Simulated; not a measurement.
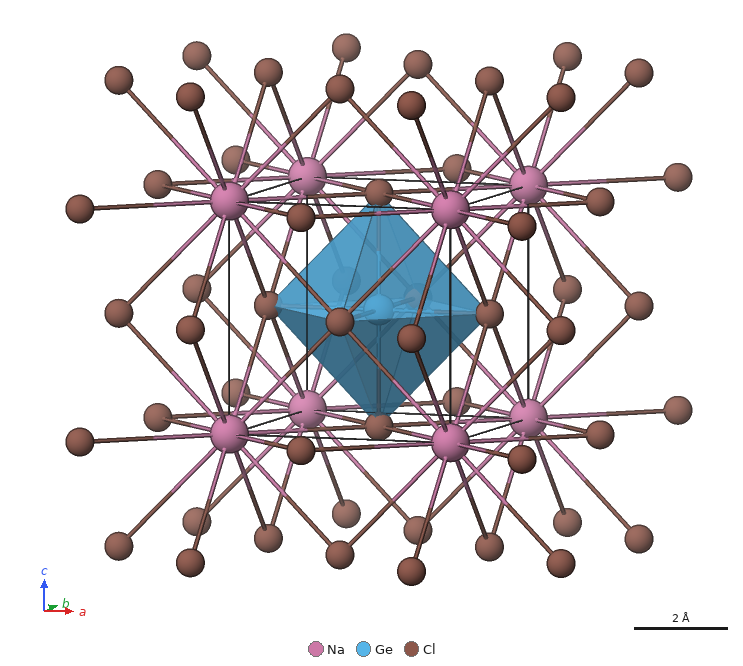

View slightly off an axis, drawn as a polyhedral model. One conventional unit cell is framed, with atoms on its boundary repeated. A few atoms beyond the faces are included.

NaGeCl3, cubic perovskite, space group Pm-3m (No. 221), a = 5.061 Å, b = 5.061 Å, c = 5.061 Å, α = 90.00°, β = 90.00°, γ = 90.00°. Its origin is a structure type filled with these elements by a generator (whether the compound takes this form wasn't checked). The cell was then strained or its atoms displaced on purpose. It was run through an electronic-structure code as a DFT input.

This one geometry was computed with an electronic-structure code (DFT, plane waves, PAW) at three levels of theory: r2SCAN, HSE06 and PBE. It was relaxed with r2SCAN and then strained.

**How does the band gap change with the level of theory?**

PBE: a gap of 0.20 eV, direct; r2SCAN: a gap of 0.26 eV, direct; HSE06: a gap of 0.65 eV, direct.

**Collect the results in a table.**

| level | cutoff (eV) | k-mesh of the run's cell | gap (eV) | pressure (GPa) |
| --- | --- | --- | --- | --- |
| r2SCAN | 500 | 6×6×6 | 0.26 | 2.2 |
| HSE06 | 420 | 4×4×4 | 0.65 | 3.0 |
| PBE | 420 | 6×6×6 | 0.20 | 3.1 |

Gaps are taken on the k-mesh, the band path or extra points of each run.

Wall-clock times with 5 atoms in the input: PBE single point, 2.7 s; r2SCAN single point, 5.3 s; HSE06 single point, 79 s. They ran on 4 threads of AMD EPYC (Zen 3). The times give a sense of scale, and aren't a controlled comparison. The hosts were shared, and the program was a development build.
